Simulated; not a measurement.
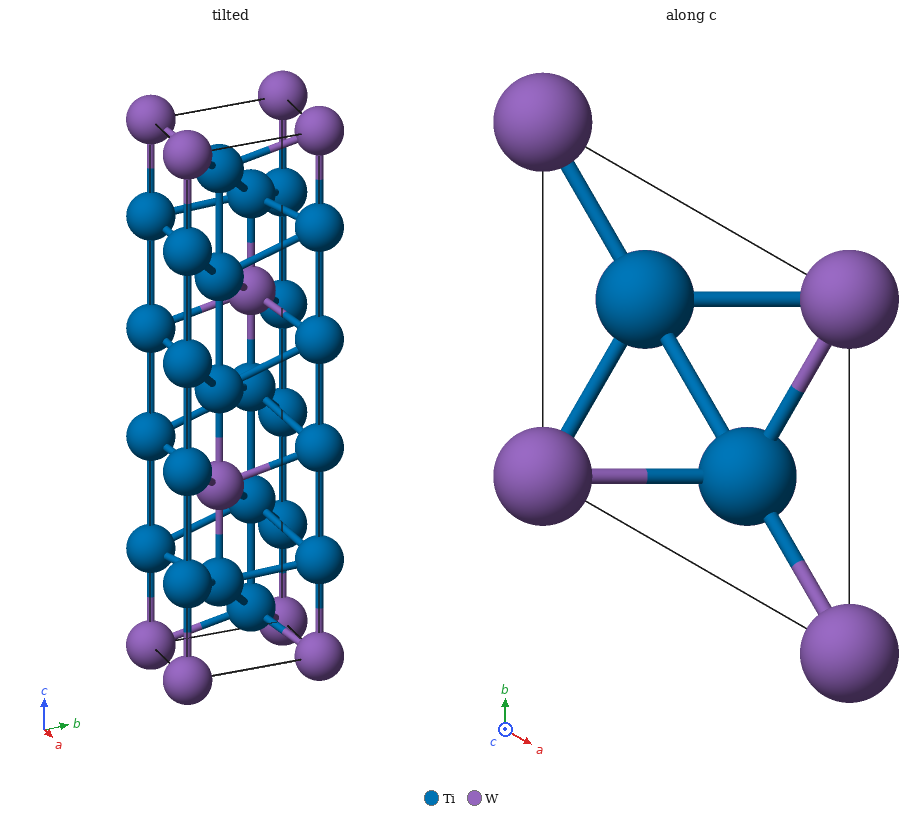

The image is a ball-and-stick drawing of a crystal, viewed slightly off an axis and along the c axis. The edges of the conventional unit cell are marked.

Ti4W, space group R-3m (No. 166), a = 4.586 Å, b = 4.586 Å, c = 13.882 Å, α = 90.00°, β = 90.00°, γ = 120.00°. The initial geometry was a structure type filled with these elements by a generator (whether the compound takes this form wasn't checked). Earlier steps of the study, as a rule a relaxation of our own, may have changed the cell and positions, so they can lie some per cent off the listed ones. An electronic-structure calculation with the program was run on it.

This one geometry was computed with an electronic-structure code (DFT, plane waves, PAW) at three levels of theory: PBEsol, r2SCAN and PBE.

Which level gives the highest pressure at this volume, and what does that say about its equilibrium volume?

Highest: PBE (0.0 GPa), which points to the largest equilibrium volume. Lowest, with the smallest volume: PBEsol (-5.2 GPa). Levels within 0.5 GPa of each other can't be told apart.

How does the band gap change with the level of theory?

All levels give a metal.

Collect the results in a table.

| level | cutoff (eV) | k-mesh of the run's cell | gap (eV) | pressure (GPa) |
| --- | --- | --- | --- | --- |
| PBEsol | 420 | 12×12×12 | metal | -5.2 |
| r2SCAN | 500 | 12×12×12 | metal | -1.4 |
| PBE | 420 | 12×12×12 | metal | 0.0 |

Gaps are taken on the k-mesh, the band path or extra points of each run.

Wall time of the runs with 5 atoms in the input: PBEsol single point, 2.4 min; PBE single point, 2.4 min; r2SCAN single point, 4.3 min. They ran on one thread of Arm Neoverse V2. Launch command: `dft run input.yaml --threads 1 --pin off --max-ram 3072MiB --backend cpu --events-out ev --progress --plain --runs-dir out`. Each time covers all that its run computed. The hosts were shared, and the program was a development build.
